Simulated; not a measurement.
# Ta: one candidate structure, part 3 of 3

Aim: relax Ta from this start, alpha-gallium type (Cmce, No. 64), and see where it ends.

DFT PBE, scalar-relativistic, plane waves, PAW.

### 5 The relaxation

input.yaml reads:

```yaml
crystal:
  lattice:
    - [0.0, 2.4415093824, 5.135950325]
    - [1.5250393862, 0.0, 5.135950325]
    - [1.5250393862, 2.4415093824, 0.0]
  atoms:
    - { symbol: Ta, position: [0.1343649269, 0.1343649269, 0.8656350731] }
    - { symbol: Ta, position: [0.8656350731, 0.8656350731, 0.1343649269] }
basis:
  ecutwfc: 420
kpoints:
  mp_grid: { grid: [22, 22, 22] }
hamiltonian:
  xc: pbe
scf:
  occupations: { method: gaussian, width: 0.1 }
output:
  forces: true
  stress: true
  eigenvalues: true
relax:
  adjacent_minimum: "off"
  f_tol: 0.01
  max_steps: 80
  cell: { stress_tol: 0.05 }
```

Standard output:

```text
Warning: RAYON_NUM_THREADS=1 ignored (pool sized by the plan → 1); use --threads N
Engine: dft, x86_64-unknown-linux-gnu
Pseudopotentials: kind: paw
Pseudopotential: Ta, paw, valence charge 13, recommended cutoff 420 eV (normal), Ta.paw
Functional definition: PBE
  parameter kappa = 0.804
  parameter beta = 0.06672455060314922
  exchange = pbe_x(kappa = kappa, mu = beta*pi^2/3)
  correlation = pbe_c(beta = beta)
Crystal: 2 atoms, lattice volume = 38.246 Å³
Basis set: ecut = 420 eV, 741 PW (Γ), exchange–correlation on 80×72×40 points (8 copies of the dense FFT grid, shifted against one another)
Bands: 17, of which v1, the nominal top of the filled ones, is band 13 counted from 1 (12 counted from 0)
Symmetry: 8 space group operations
Space group: Fmmm (ITA 69), of the structure as read, at distance tolerance 3.4e-5 Å
k-points: 1530 of 10648
Non-local potential: Ta, projectors of the file, l = 0: 3, l = 1: 2, l = 2: 2, l = 3: 1
PAW form: soft (Blöchl's): semilocal exchange-correlation on the pseudo side does not see the compensation charge
PAW one-centre angular grid: Ta, 590 points (default); XC on 64 Gauss nodes
Initial density: superposition of atomic densities (neutral atoms: chi_scale 0, normalization atom), corrected by the library's trained network
Initial wavefunctions: pseudopotential atomic-orbital guess
Functional: x = pbe(κ = 0.804, μ = 0.2195149727645171), c = pbe(β = 0.06672455060314922)
SCF iter   1: F=—  HF=-19863.688478 eV  |F-HF|=—  |Δ(HF+E_count)|=         —  Δρ=7.27e-3  dr2=2.77e-2  ethr=1.77e-3  ⟨swp⟩=5.2  Hψ=117827  notcnv=0
preconditioner: auto → Kerker (q_TF=auto, 2.558 Å⁻¹)  [metal: Δε(μ)=0.001 eV  Ē_g=4.521 eV  σ=0.100 eV  W_gap=0.00  n_scr=12 (ndim 8)  ℏωp=19.0 eV  f_vac=0.000  D(μ)=1.81/eV (n_scr^D=18)]
SCF iter   2: F=—  HF=-19863.684071 eV  |F-HF|=—  |Δ(HF+E_count)|=   4.41e-3  Δρ=4.12e-3  dr2=1.02e-2  ethr=1.06e-4  ⟨swp⟩=1.0  Hψ=38393  notcnv=0
SCF iter   3: F=—  HF=-19863.681903 eV  |F-HF|=—  |Δ(HF+E_count)|=   2.17e-3  Δρ=5.21e-4  dr2=1.17e-4  ethr=3.94e-5  ⟨swp⟩=2.0  Hψ=33310  notcnv=0
SCF iter   4: F=—  HF=-19863.681884 eV  |F-HF|=—  |Δ(HF+E_count)|=   1.84e-5  Δρ=1.12e-4  dr2=7.34e-6  ethr=4.51e-7  ⟨swp⟩=2.0  Hψ=34160  notcnv=0
SCF iter   5: F=—  HF=-19863.681883 eV  |F-HF|=—  |Δ(HF+E_count)|=   1.84e-6  Δρ=3.79e-5  dr2=5.69e-7  ethr=2.82e-8  ⟨swp⟩=2.0  Hψ=33696  notcnv=0
SCF iter   6: F=-19863.681882 eV  HF=-19863.681882 eV  |F-HF|=2.84e-10  |Δ(HF+E_count)|=   1.07e-7  Δρ=5.59e-6  dr2=8.87e-9  ethr=3.85e-10  ⟨swp⟩=5.8  Hψ=115438  notcnv=0
SCF 1 converged in 6 iterations: F = -19863.681882 eV  dr2 = 8.87e-9
relax step   1: F+E_penalty+E_count = -19863.68188248 eV  Δ(F+E_penalty+E_count) = +0.000e0 eV  max|allowed force component| = 2.550e-2 eV/Å  Δτ_max = 0.0000 Å  P = +0.183 GPa  Ω = 38.246 Å³  (6 SCF iters, dr2 threshold 1.00e-7 eV, accepted)
Crystal: 2 atoms, lattice volume = 38.444 Å³
Basis set: ecut = 420 eV, 757 PW (Γ), exchange–correlation on 80×72×40 points (8 copies of the dense FFT grid, shifted against one another)
Initial density: handed on by an earlier stage of this run
Initial wavefunctions: those handed on with the density
iter 1 solved again at ethr=6.05e-6 eV; its pass at ethr=3.10e-3 eV (dr2=1.57e-3 eV) is discarded
SCF iter   1: F=—  HF=-19863.685327 eV  |F-HF|=—  |Δ(HF+E_count)|=         —  Δρ=2.53e-3  dr2=1.47e-3  ethr=6.05e-6  ⟨swp⟩=2.3  Hψ=186010  notcnv=0
preconditioner: auto → Kerker (q_TF=auto, 2.556 Å⁻¹)  [metal: Δε(μ)=0.001 eV  Ē_g=4.505 eV  σ=0.100 eV  W_gap=0.00  n_scr=12 (ndim 8)  ℏωp=18.9 eV  f_vac=0.000  D(μ)=1.82/eV (n_scr^D=18)]
SCF iter   2: F=—  HF=-19863.685140 eV  |F-HF|=—  |Δ(HF+E_count)|=   1.87e-4  Δρ=1.51e-3  dr2=5.56e-4  ethr=5.65e-6  ⟨swp⟩=1.0  Hψ=26010  notcnv=0
SCF iter   3: F=—  HF=-19863.685033 eV  |F-HF|=—  |Δ(HF+E_count)|=   1.07e-4  Δρ=1.41e-4  dr2=4.84e-6  ethr=2.14e-6  ⟨swp⟩=2.1  Hψ=30551  notcnv=0
SCF iter   4: F=—  HF=-19863.685032 eV  |F-HF|=—  |Δ(HF+E_count)|=   9.23e-7  Δρ=1.97e-5  dr2=8.61e-8  ethr=1.86e-8  ⟨swp⟩=2.2  Hψ=38814  notcnv=0
iter 5 did not close the SCF: its close was put off for the readings that it lacked (scf_convergence_deferred on its scf_iter line)
SCF iter   5: F=-19863.685032 eV  HF=-19863.685032 eV  |F-HF|=3.31e-10  |Δ(HF+E_count)|=   1.05e-8  Δρ=4.08e-6  dr2=5.27e-9  ethr=3.31e-10  ⟨swp⟩=1.8  Hψ=35360  notcnv=0
SCF iter   6: F=-19863.685032 eV  HF=-19863.685032 eV  |F-HF|=1.09e-11  |Δ(HF+E_count)|=  4.44e-10  Δρ=6.15e-7  dr2=1.09e-10  ethr=2.03e-11  ⟨swp⟩=1.7  Hψ=72781  notcnv=0
SCF 2 converged in 6 iterations: F = -19863.685032 eV  dr2 = 1.09e-10
relax step   2: F+E_penalty+E_count = -19863.68503195 eV  Δ(F+E_penalty+E_count) = -3.149e-3 eV  max|allowed force component| = 1.218e-1 eV/Å  Δτ_max = 0.0001 Å  P = -1.053 GPa  Ω = 38.444 Å³  energy of the carried Pulay correction = -6.585e-5 eV  (6 SCF iters, dr2 threshold 2.00e-7 eV, accepted)
Crystal: 2 atoms, lattice volume = 38.156 Å³
Basis set: ecut = 420 eV, 745 PW (Γ), exchange–correlation on 80×72×40 points (8 copies of the dense FFT grid, shifted against one another)
iter 1 solved again at ethr=1.38e-5 eV; its pass at ethr=3.10e-3 eV (dr2=3.59e-3 eV) is discarded
SCF iter   1: F=—  HF=-19863.687553 eV  |F-HF|=—  |Δ(HF+E_count)|=         —  Δρ=2.47e-3  dr2=3.65e-3  ethr=1.38e-5  ⟨swp⟩=1.2  Hψ=165285  notcnv=0
preconditioner: auto → Kerker (q_TF=auto, 2.559 Å⁻¹)  [metal: Δε(μ)=0.000 eV  Ē_g=4.556 eV  σ=0.100 eV  W_gap=0.00  n_scr=12 (ndim 8)  ℏωp=19.0 eV  f_vac=0.000  D(μ)=1.73/eV (n_scr^D=14)]
SCF iter   2: F=—  HF=-19863.687121 eV  |F-HF|=—  |Δ(HF+E_count)|=   4.32e-4  Δρ=1.44e-3  dr2=1.45e-3  ethr=1.38e-5  ⟨swp⟩=1.0  Hψ=26010  notcnv=0
SCF iter   3: F=—  HF=-19863.686799 eV  |F-HF|=—  |Δ(HF+E_count)|=   3.22e-4  Δρ=1.99e-4  dr2=2.68e-5  ethr=5.57e-6  ⟨swp⟩=2.0  Hψ=33416  notcnv=0
SCF iter   4: F=—  HF=-19863.686791 eV  |F-HF|=—  |Δ(HF+E_count)|=   7.75e-6  Δρ=5.24e-5  dr2=1.15e-6  ethr=1.03e-7  ⟨swp⟩=2.0  Hψ=33697  notcnv=0
iter 5 did not close the SCF: its close was put off for the readings that it lacked (scf_convergence_deferred on its scf_iter line)
SCF iter   5: F=-19863.686791 eV  HF=-19863.686791 eV  |F-HF|=6.60e-9  |Δ(HF+E_count)|=   9.34e-8  Δρ=1.02e-5  dr2=3.81e-8  ethr=4.44e-9  ⟨swp⟩=2.0  Hψ=33589  notcnv=0
SCF iter   6: F=-19863.686791 eV  HF=-19863.686791 eV  |F-HF|=1.35e-10  |Δ(HF+E_count)|=   5.64e-9  Δρ=1.52e-6  dr2=7.53e-10  ethr=1.47e-10  ⟨swp⟩=2.2  Hψ=80014  notcnv=0
the search or the solves at the SCF's close seem to have found levels that the self-consistency loop had missed (the run counts 2). By its estimate they hold under 1e-12 electrons; where the run keeps them, the occupations were computed again with them
SCF 3 converged in 6 iterations: F = -19863.686791 eV  dr2 = 7.53e-10
relax step   3: F+E_penalty+E_count = -19863.68679135 eV  Δ(F+E_penalty+E_count) = -1.759e-3 eV  max|allowed force component| = 1.114e-3 eV/Å  Δτ_max = 0.0077 Å  P = +0.372 GPa  Ω = 38.156 Å³  energy of the carried Pulay correction = +3.036e-5 eV  (6 SCF iters, dr2 threshold 2.00e-7 eV, accepted)
Crystal: 2 atoms, lattice volume = 38.241 Å³
iter 1 solved again at ethr=3.31e-7 eV; its pass at ethr=3.10e-3 eV (dr2=8.59e-5 eV) is discarded
SCF iter   1: F=—  HF=-19863.687265 eV  |F-HF|=—  |Δ(HF+E_count)|=         —  Δρ=6.29e-4  dr2=1.28e-4  ethr=3.31e-7  ⟨swp⟩=2.6  Hψ=169771  notcnv=0
preconditioner: auto → Kerker (q_TF=auto, 2.558 Å⁻¹)  [metal: Δε(μ)=0.002 eV  Ē_g=4.543 eV  σ=0.100 eV  W_gap=0.01  n_scr=12 (ndim 8)  ℏωp=19.0 eV  f_vac=0.000  D(μ)=1.74/eV (n_scr^D=14)]
SCF iter   2: F=—  HF=-19863.687239 eV  |F-HF|=—  |Δ(HF+E_count)|=   2.62e-5  Δρ=3.52e-4  dr2=4.13e-5  ethr=3.31e-7  ⟨swp⟩=1.0  Hψ=26050  notcnv=0
SCF iter   3: F=—  HF=-19863.687227 eV  |F-HF|=—  |Δ(HF+E_count)|=   1.20e-5  Δρ=3.84e-5  dr2=4.62e-7  ethr=1.59e-7  ⟨swp⟩=2.4  Hψ=32963  notcnv=0
iter 4 did not close the SCF: its close was put off for the readings that it lacked (scf_convergence_deferred on its scf_iter line)
SCF iter   4: F=-19863.687227 eV  HF=-19863.687227 eV  |F-HF|=6.52e-9  |Δ(HF+E_count)|=   7.54e-8  Δρ=6.49e-6  dr2=1.59e-8  ethr=1.78e-9  ⟨swp⟩=2.5  Hψ=41265  notcnv=0
iter 5 did not close the SCF: its close was put off for the readings that it lacked (scf_convergence_deferred on its scf_iter line)
SCF iter   5: F=-19863.687227 eV  HF=-19863.687227 eV  |F-HF|=6.26e-10  |Δ(HF+E_count)|=   2.14e-9  Δρ=1.25e-6  dr2=1.17e-9  ethr=6.13e-11  ⟨swp⟩=2.2  Hψ=33973  notcnv=0
SCF iter   6: F=-19863.687227 eV  HF=-19863.687227 eV  |F-HF|=3.64e-12  |Δ(HF+E_count)|=  2.04e-10  Δρ=2.72e-7  dr2=2.67e-11  ethr=4.50e-12  ⟨swp⟩=1.2  Hψ=67438  notcnv=0
SCF 4 converged in 6 iterations: F = -19863.687227 eV  dr2 = 2.67e-11
relax step   4: F+E_penalty+E_count = -19863.68722656 eV  Δ(F+E_penalty+E_count) = -4.352e-4 eV  max|allowed force component| = 3.246e-3 eV/Å  Δτ_max = 0.0003 Å  P = +0.001 GPa  Ω = 38.241 Å³  energy of the carried Pulay correction = +1.630e-6 eV  (6 SCF iters, dr2 threshold 2.00e-7 eV, accepted)
Crystal: 2 atoms, lattice volume = 38.234 Å³
iter 1 solved again at ethr=2.24e-7 eV; its pass at ethr=3.10e-3 eV (dr2=5.84e-5 eV) is discarded
SCF iter   1: F=—  HF=-19863.687333 eV  |F-HF|=—  |Δ(HF+E_count)|=         —  Δρ=4.74e-4  dr2=9.28e-5  ethr=2.24e-7  ⟨swp⟩=2.2  Hψ=161444  notcnv=0
preconditioner: auto → Kerker (q_TF=auto, 2.558 Å⁻¹)  [metal: Δε(μ)=0.001 eV  Ē_g=4.547 eV  σ=0.100 eV  W_gap=0.00  n_scr=12 (ndim 8)  ℏωp=19.0 eV  f_vac=0.000  D(μ)=1.72/eV (n_scr^D=14)]
SCF iter   2: F=—  HF=-19863.687313 eV  |F-HF|=—  |Δ(HF+E_count)|=   1.99e-5  Δρ=2.69e-4  dr2=3.07e-5  ethr=2.24e-7  ⟨swp⟩=1.0  Hψ=26083  notcnv=0
SCF iter   3: F=—  HF=-19863.687304 eV  |F-HF|=—  |Δ(HF+E_count)|=   9.90e-6  Δρ=3.22e-5  dr2=5.26e-7  ethr=1.18e-7  ⟨swp⟩=2.5  Hψ=32468  notcnv=0
iter 4 did not close the SCF: its close was put off for the readings that it lacked (scf_convergence_deferred on its scf_iter line)
SCF iter   4: F=-19863.687303 eV  HF=-19863.687303 eV  |F-HF|=3.71e-9  |Δ(HF+E_count)|=   1.48e-7  Δρ=6.97e-6  dr2=1.25e-8  ethr=2.02e-9  ⟨swp⟩=2.0  Hψ=33689  notcnv=0
iter 5 did not close the SCF: its close was put off for the readings that it lacked (scf_convergence_deferred on its scf_iter line)
SCF iter   5: F=-19863.687303 eV  HF=-19863.687303 eV  |F-HF|=2.80e-10  |Δ(HF+E_count)|=   1.82e-9  Δρ=1.09e-6  dr2=6.10e-10  ethr=4.82e-11  ⟨swp⟩=2.1  Hψ=32966  notcnv=0
SCF iter   6: F=-19863.687303 eV  HF=-19863.687303 eV  |F-HF|=1.09e-11  |Δ(HF+E_count)|=  1.24e-10  Δρ=2.60e-7  dr2=1.98e-11  ethr=2.34e-12  ⟨swp⟩=1.2  Hψ=70382  notcnv=0
the search or the solves at the SCF's close seem to have found levels that the self-consistency loop had missed (the run counts 1). By its estimate they hold under 1e-12 electrons; where the run keeps them, the occupations were computed again with them
SCF 5 converged in 6 iterations: F = -19863.687303 eV  dr2 = 1.98e-11
relax step   5: F+E_penalty+E_count = -19863.68730338 eV  Δ(F+E_penalty+E_count) = -7.683e-5 eV  max|allowed force component| = 9.622e-3 eV/Å  Δτ_max = 0.0004 Å  P = +0.019 GPa  Ω = 38.234 Å³  energy of the carried Pulay correction = +4.049e-6 eV  (6 SCF iters, dr2 threshold 1.86e-7 eV, accepted)
Crystal: 2 atoms, lattice volume = 38.242 Å³
iter 1 solved again at ethr=1.22e-8 eV; its pass at ethr=3.10e-3 eV (dr2=3.17e-6 eV) is discarded
SCF iter   1: F=—  HF=-19863.687314 eV  |F-HF|=—  |Δ(HF+E_count)|=         —  Δρ=1.26e-4  dr2=4.12e-6  ethr=1.22e-8  ⟨swp⟩=3.5  Hψ=179338  notcnv=0
preconditioner: auto → Kerker (q_TF=auto, 2.558 Å⁻¹)  [metal: Δε(μ)=0.000 eV  Ē_g=4.545 eV  σ=0.100 eV  W_gap=0.00  n_scr=12 (ndim 8)  ℏωp=19.0 eV  f_vac=0.000  D(μ)=1.73/eV (n_scr^D=14)]
SCF iter   2: F=—  HF=-19863.687313 eV  |F-HF|=—  |Δ(HF+E_count)|=   7.85e-7  Δρ=7.60e-5  dr2=1.57e-6  ethr=1.22e-8  ⟨swp⟩=1.0  Hψ=26010  notcnv=0
iter 3 did not close the SCF: its close was put off for the readings that it lacked (scf_convergence_deferred on its scf_iter line)
SCF iter   3: F=-19863.687313 eV  HF=-19863.687313 eV  |F-HF|=1.30e-9  |Δ(HF+E_count)|=   3.13e-7  Δρ=7.34e-6  dr2=1.26e-8  ethr=6.04e-9  ⟨swp⟩=2.3  Hψ=31353  notcnv=0
iter 4 did not close the SCF: its close was put off for the readings that it lacked (scf_convergence_deferred on its scf_iter line)
SCF iter   4: F=-19863.687313 eV  HF=-19863.687313 eV  |F-HF|=7.28e-12  |Δ(HF+E_count)|=  4.07e-10  Δρ=1.01e-6  dr2=2.68e-10  ethr=4.85e-11  ⟨swp⟩=2.4  Hψ=42658  notcnv=0
iter 5 did not close the SCF: its close was put off for the readings that it lacked (scf_convergence_deferred on its scf_iter line)
SCF iter   5: F=-19863.687313 eV  HF=-19863.687313 eV  |F-HF|=1.82e-11  |Δ(HF+E_count)|=  4.00e-11  Δρ=1.97e-7  dr2=1.33e-11  ethr=1.03e-12  ⟨swp⟩=2.1  Hψ=34738  notcnv=0
SCF iter   6: F=-19863.687313 eV  HF=-19863.687313 eV  |F-HF|=3.64e-12  |Δ(HF+E_count)|=  7.28e-12  Δρ=2.91e-8  dr2=2.91e-13  ethr=1.00e-12  ⟨swp⟩=1.0  Hψ=58211  notcnv=0
SCF 6 converged in 6 iterations: F = -19863.687313 eV  dr2 = 2.91e-13
relax step   6: F+E_penalty+E_count = -19863.68731304 eV  Δ(F+E_penalty+E_count) = -9.658e-6 eV  max|allowed force component| = 4.589e-4 eV/Å  Δτ_max = 0.0001 Å  P = +0.001 GPa  Ω = 38.242 Å³  energy of the carried Pulay correction = +1.394e-6 eV  (6 SCF iters, dr2 threshold 1.63e-8 eV, accepted)
Initial wavefunctions: pseudopotential atomic-orbital guess (no wavefunctions were taken with the density)
iter 1 solved again at ethr=9.73e-8 eV; its pass at ethr=3.10e-3 eV (dr2=2.53e-5 eV) is discarded
SCF iter   1: F=—  HF=-19863.687371 eV  |F-HF|=—  |Δ(HF+E_count)|=         —  Δρ=2.29e-4  dr2=5.03e-7  ethr=9.73e-8  ⟨swp⟩=3.2  Hψ=182618  notcnv=0
preconditioner: auto → Kerker (q_TF=auto, 2.558 Å⁻¹)  [metal: Δε(μ)=0.001 eV  Ē_g=4.545 eV  σ=0.100 eV  W_gap=0.00  n_scr=12 (ndim 8)  ℏωp=19.0 eV  f_vac=0.000  D(μ)=1.73/eV (n_scr^D=14)]
SCF iter   2: F=—  HF=-19863.687401 eV  |F-HF|=—  |Δ(HF+E_count)|=   2.96e-5  Δρ=1.16e-4  dr2=1.31e-7  ethr=1.93e-9  ⟨swp⟩=1.7  Hψ=28488  notcnv=0
SCF iter   3: F=—  HF=-19863.687411 eV  |F-HF|=—  |Δ(HF+E_count)|=   1.05e-5  Δρ=1.02e-6  dr2=9.08e-11  ethr=5.05e-10  ⟨swp⟩=1.4  Hψ=29716  notcnv=0
iter 4 did not close the SCF: its close was put off for the readings that it lacked (scf_convergence_deferred on its scf_iter line)
SCF iter   4: F=-19863.687411 eV  HF=-19863.687411 eV  |F-HF|=1.82e-11  |Δ(HF+E_count)|=  2.44e-10  Δρ=2.33e-7  dr2=6.10e-12  ethr=1.00e-12  ⟨swp⟩=2.1  Hψ=43629  notcnv=0
iter 5 did not close the SCF: its close was put off for the readings that it lacked (scf_convergence_deferred on its scf_iter line)
SCF iter   5: F=-19863.687411 eV  HF=-19863.687411 eV  |F-HF|=3.64e-12  |Δ(HF+E_count)|=  7.28e-12  Δρ=2.34e-8  dr2=1.77e-13  ethr=1.00e-12  ⟨swp⟩=1.0  Hψ=26010  notcnv=0
iter 6 did not close the SCF: its close was put off for the readings that it lacked (scf_convergence_deferred on its scf_iter line)
SCF iter   6: F=-19863.687411 eV  HF=-19863.687411 eV  |F-HF|=0.00e0  |Δ(HF+E_count)|=  7.28e-12  Δρ=6.49e-9  dr2=1.05e-14  ethr=1.00e-12  ⟨swp⟩=1.0  Hψ=26010  notcnv=0
iter 7 did not close the SCF: its close was put off for the readings that it lacked (scf_convergence_deferred on its scf_iter line)
SCF iter   7: F=-19863.687411 eV  HF=-19863.687411 eV  |F-HF|=7.28e-12  |Δ(HF+E_count)|=  1.82e-11  Δρ=1.50e-9  dr2=9.51e-16  ethr=1.00e-12  ⟨swp⟩=1.0  Hψ=26010  notcnv=0
SCF iter   8: F=-19863.687411 eV  HF=-19863.687411 eV  |F-HF|=1.46e-11  |Δ(HF+E_count)|=  3.64e-12  Δρ=2.18e-10  dr2=1.52e-17  ethr=1.00e-12  ⟨swp⟩=2.2  Hψ=72232  notcnv=0
SCF 7 converged in 8 iterations: F = -19863.687411 eV  dr2 = 1.52e-17
relax step   7: F+E_penalty+E_count = -19863.68741128 eV  Δ(F+E_penalty+E_count) = -9.824e-5 eV  max|allowed force component| = 4.208e-4 eV/Å  Δτ_max = 0.0000 Å  P = +0.002 GPa  Ω = 38.242 Å³  stress off target by 2.42e-2 GPa  SCF on the basis re-selected at this cell (its energy is not comparable with the rows above)  (8 SCF iters)
basis re-selected at this cell: Δ(F+E_penalty+E_count) = -9.824e-5 eV, ΔP = +0.001 GPa vs the last step (what re-selecting the basis moved, of the pressure what is left beyond the Pulay correction that the steps carried, after the strain that the cell walked since its last selection, with what the two solves' SCF thresholds leave and, on support functions, any second-order correction that the steps lacked; it is no measure of the basis error at this ecutwfc). This SCF's stress stands 2.42e-2 GPa from its target on what of the cell is left free (relax.cell.stress_tol is 5.00e-2 GPa) and its largest allowed force component is 4.21e-4 eV/Å (relax.f_tol is 1.00e-2 eV/Å): within both
SCF converged after 8 iterations
Free energy (F): -19863.687411 eV
Harris-Foulkes:  -19863.687411 eV  (|F-HF|=1.46e-11)
Internal energy: -19863.678755 eV  (E = F + TS)
E sigma→0 (E₀):  -19863.683083 eV
Entropy (-TS):   -0.008656 eV (-4.328 meV/atom)
Fermi energy:    17.879431 eV
--- Per-component energies (eV) ---
  E_band       = -239.877128
  E_kinetic    = 730.692854
  E_local      = -1219.545711  (includes V_loc(G=0)·N_el)
  E_nonlocal   = 30.101634
  E_hartree    = 425.844666
  E_xc         = -436.101395
  E_vxc        = -407.018574  (∫ρ·V_xc dr)
  E_paw        = -16793.226992  (= ΣΔE_a)
  E_vpaw       = -225.796953  (= ΣTr[D̂ρ^β])
  E_aug_tail   = 0.000289  (compensation charges beyond the density's cutoff)
  E_ewald      = -2601.444100
  E_smearing   = -0.008656  (= −TS)
  E_closure    = 0.000000  (closes the sum)
  Σ components = -19863.687411   (vs F -19863.687411, Δ=0.00e0)
--- Forces (eV/Å), atoms counted from 1 ---
  atom   1  Ta    -0.00000000    -0.00000000    -0.00042083
  atom   2  Ta     0.00000000     0.00000000     0.00042083
  max |Σ_I F_I| component: 0.00e0 eV/Å
--- Stress (GPa, compression-positive) ---
        0.024204       0.000000      -0.000000
        0.000000      -0.010412       0.000000
       -0.000000       0.000000      -0.007699
  P = ⅓ Tr σ = 0.0020 GPa (0.020 kbar)
--- Band table (eV; the first three rows and the last of 1530) ---
  k-point 0: bands = ["-49.7892", "-49.6790", "-17.0166", "-15.9508", "-15.8046", "-15.7607", "-15.7191", "-15.6440", "9.7941", "13.3950", "16.2735", "17.2391", "17.8615", "18.1376", "19.7666", "20.2978", "20.3503"]
  k-point 1: bands = ["-49.7874", "-49.6782", "-17.0102", "-15.9663", "-15.8165", "-15.7587", "-15.7285", "-15.6540", "9.8700", "13.4706", "16.3011", "17.2254", "17.8385", "17.9792", "19.7645", "20.2006", "20.3670"]
  k-point 2: bands = ["-49.7822", "-49.6758", "-16.9914", "-16.0114", "-15.8584", "-15.7551", "-15.7483", "-15.6809", "10.0933", "13.6899", "16.3702", "17.1733", "17.5237", "17.8475", "19.7999", "20.0124", "20.3843"]
  k-point 1529: bands = ["-49.7472", "-49.7215", "-16.4537", "-16.3704", "-16.0034", "-15.7495", "-15.6959", "-15.6676", "11.4770", "11.8387", "15.4326", "16.8408", "18.3801", "18.3851", "18.9487", "20.0813", "20.2739"]
--- Relaxed structure (6 steps of the walk, 6 accepted, 1 SCFs on fresh bases) ---
  F+E_penalty+E_count = -19863.68741128 eV   max|allowed force component| = 4.208e-4 eV/Å   (the final SCF, on the basis selected at the relaxed cell)
  cell:  # Å, volume = 38.2422 Å³
    - [-4.245734305880505e-18, 2.4059925388720402, 5.085774025830181]
    - [1.5626492667602594, -2.9242399251030776e-32, 5.085774025830181]
    - [1.5626492667602594, 2.4059925388720402, -1.2607037899667328e-18]
  atoms:
    - { symbol: Ta, position: [0.13518260833456622, 0.13518260833456633, 0.8648173916654335] }
    - { symbol: Ta, position: [0.8648173916654336, 0.8648173916654338, 0.13518260833456608] }
```

It took 3.1 min on 1 thread of an x86-64 CPU, shared host; peak memory 1.1 GiB.

Step by step:

```
step  E - E(step 1) (eV/cell)  largest force component (eV/Å)  pressure (GPa)  volume (Å³)
   1                   0.0000                          0.0255            0.18        38.25
   2                  -0.0031                          0.1218           -1.05        38.44
   3                  -0.0049                          0.0011            0.37        38.16
   4                  -0.0053                          0.0032            0.00        38.24
   5                  -0.0054                          0.0096            0.02        38.23
   6                  -0.0054                          0.0005            0.00        38.24
   7                  -0.0055                          0.0004            0.00        38.24
```

Step 1 is the start. Step 7 repeats the geometry before it on a plane-wave basis chosen anew for that cell, so its energy need not be comparable with the rows above.

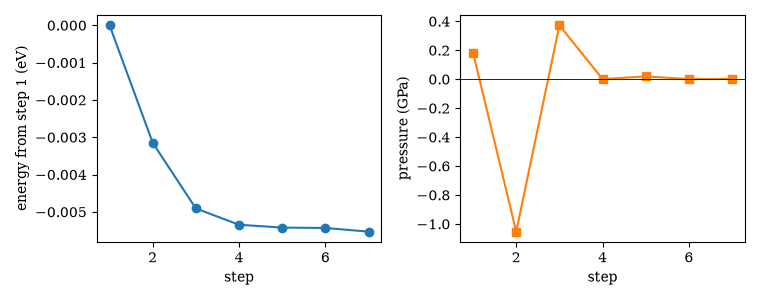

Energy and pressure along the relaxation.

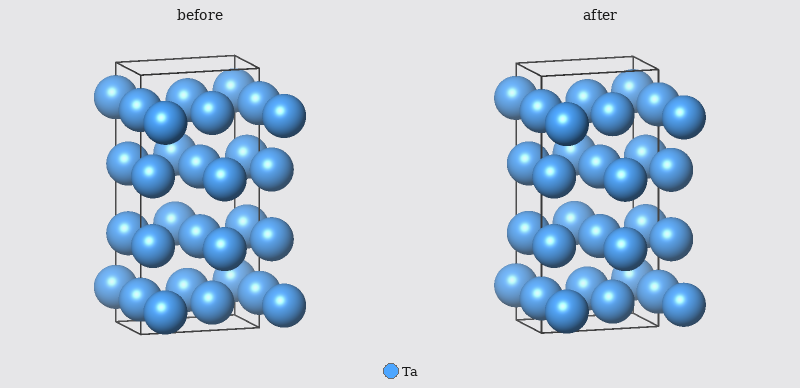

The structure before (left) and after (right) the relaxation, drawn at the same scale.

Lengths and angles in the start's conventional setting:

|  | before | after | change |
| --- | --- | --- | --- |
| a (Å) | 3.050 | 3.125 | +2.5 % |
| b (Å) | 4.883 | 4.812 | -1.5 % |
| c (Å) | 10.272 | 10.172 | -1.0 % |
| volume (Å³/atom) | 19.12 | 19.12 | 0.0 % |
| shortest distance (Å) | 2.760 | 2.750 | -0.4 % |
| space group (0.01 Å) | Fmmm | Fmmm | same |

Forces and stress were held to the start's 8 operations: a distortion of lower symmetry was not tested.

### 6 Results

What follows sums up all 3 parts. Changes of volume or cell count from the first structure of part 1.

| quantity | value |
| --- | --- |
| cell (conventional) | a = 3.125 Å, b = 4.812 Å, c = 10.172 Å, α = 90.00°, β = 90.00°, γ = 90.00° |
| space group | Fmmm (No. 69) |
| volume | 19.12 Å³/atom |
| gap on the mesh | none (metal) |

In words: The structure ended in another space group than at the start: Cmce to Fmmm. Spin-orbit coupling is left out for Ta.
